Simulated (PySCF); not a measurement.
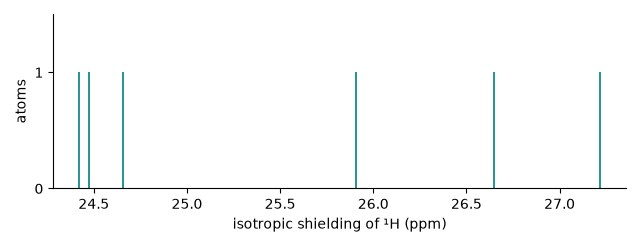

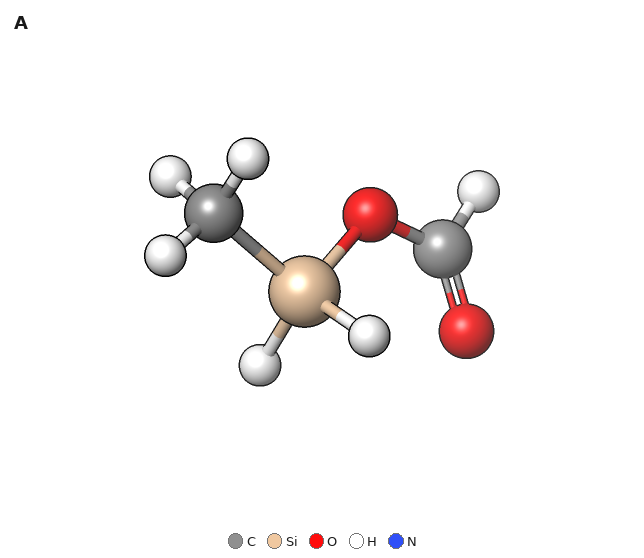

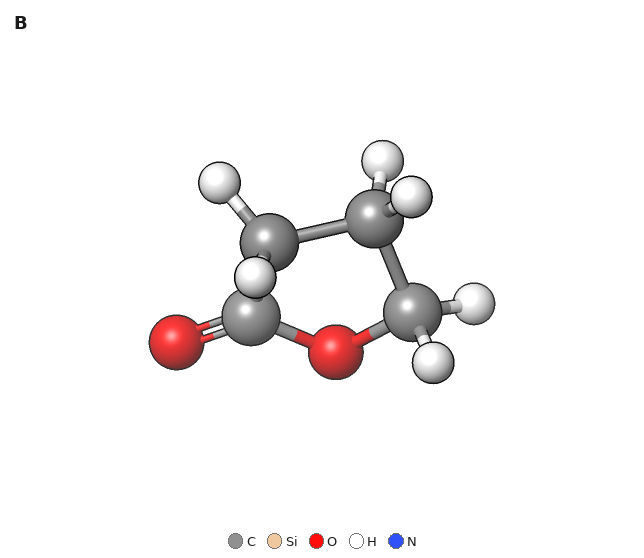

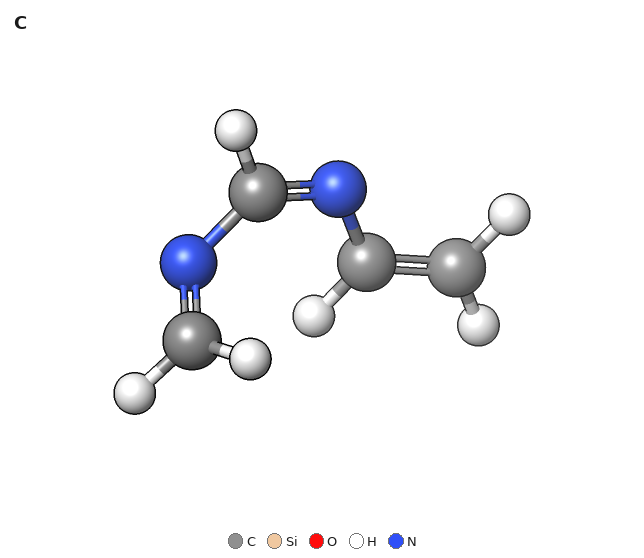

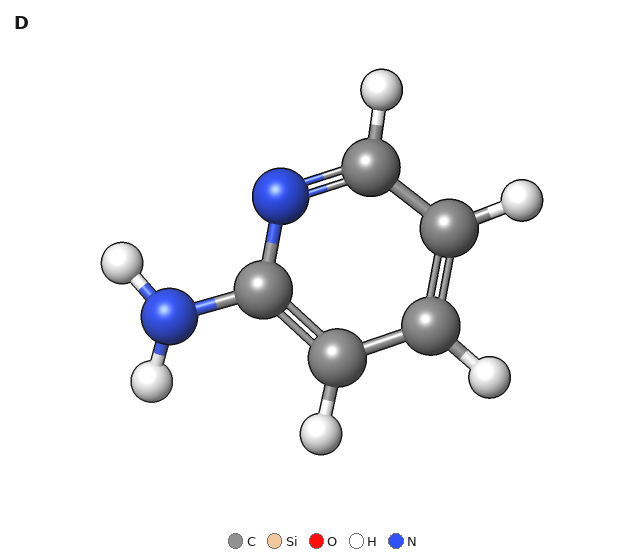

The sticks are computed shieldings of one of the molecules, for one fixed geometry (PBE0-D3(BJ)/def2-SVP) with near-equal lines merged to their mean. Low shielding means a high chemical shift. Method: GIAO PBE0/pcSseg-0 NMR shielding, non-relativistic, gas phase (PySCF 2.14.0).

> Match the spectrum to a structure.

C, `C=C/N=C\N=C`. Its 6 H atoms give lines at 24.42, 24.48, 24.66, 25.91, 26.65, 27.22 ppm.

Time and hardware: 4 timed runs behind this (PBE0/pcSseg-0 NMR shielding; inputs of 11 to 13 atoms) took 3.4 to 5.8 s of wall time each, on one thread (processor not recorded).
